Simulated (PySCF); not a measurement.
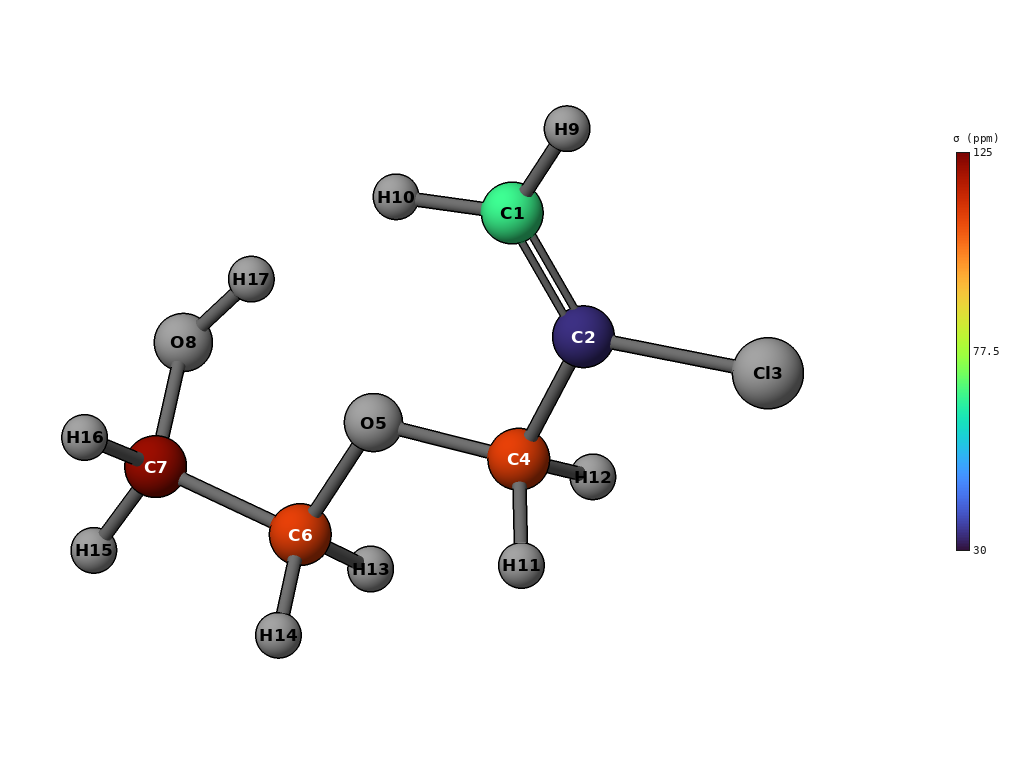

Atoms are coloured by their isotropic NMR shieldings (C only, the others grey). The computed structure is the end point of a PBE0-D3(BJ)/def2-SVP optimisation. No frequency run is at hand to confirm it as a minimum. Level of theory: GIAO PBE0/pcSseg-1 NMR shielding, non-relativistic, IEF-PCM dichloromethane (PySCF 2.14.0).

> Which C atom is the most shielded (lowest chemical shift)?

C7 (121.4 ppm).

> Which C atom is the least shielded (highest chemical shift)?

C2 (33.9 ppm).

> How wide is the range of C shifts?

87.5 ppm.

List the isotropic NMR shieldings of the C atoms.

```
atom  σ (ppm)
  C1     66.9
  C2     33.9
  C4    110.2
  C6    110.5
  C7    121.4
```

Cost: the PBE0/pcSseg-1 NMR shielding run behind this (17 atoms in its input) took 33 s on one thread of Intel Xeon Platinum 8488C, with a peak memory of 0.97 GiB. The host was shared with other jobs.
